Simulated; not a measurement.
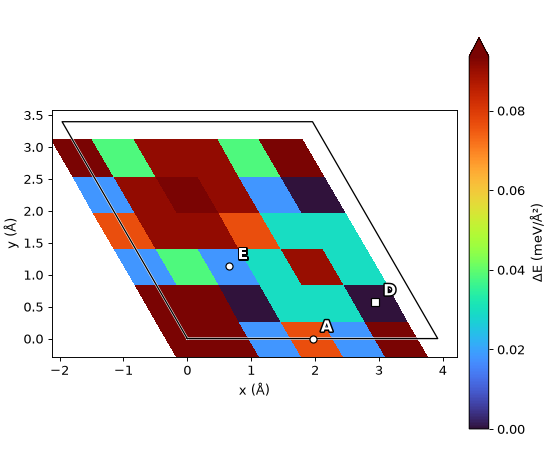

A bilayer of two SiGe sheets of the honeycomb type, the upper one turned by 180 degrees about the normal (4 atoms in the cell). The upper layer of a bilayer is slid over the lower one; relaxed at each slide: nothing; the origin of the map has Ge4 above Si1; the distance between the facing planes is held at 4.10 Å. Places are given modulo a cell vector. The map is drawn in real space over the plane of the slide. The grid has 6 × 6 points; 10 points were computed and 26 follow by symmetry. Energies are in meV/Å², from the lowest grid point. At a held distance the lowest stacking need not be the one that binds best once the distance relaxes. Theory: DFT PBE+D3(BJ), scalar-relativistic, plane waves, PAW. Settings: cutoff 420 eV, k-mesh 9×9×1, gaussian smearing 0.1 eV, no spin polarisation.

In the figure: one coloured cell a grid point, the outline of one cell of the plane, one colour for all values above the top of the scale, lettered points.

Question: Is D the lowest point of the computed grid?

Answer: Yes. D, at (5/6, 1/6) of the cell vectors, has the lowest energy of the grid.

Question: Rank the lettered points by energy, lowest first.

Answer: D (0.000 meV/Å²), E (0.018 meV/Å²), A (0.077 meV/Å²).

PAW datasets: the set soft_1.

Timing: the run behind this (4 atoms in its input) took 2.6 min of wall time on one thread of Arm Neoverse V1. The command was `dft run input.yaml --threads 1 --pin off --max-ram 3072MiB --backend cpu --events-out ev --progress --plain --runs-dir out`. The host was shared, so the time is rough. The program was a development build.
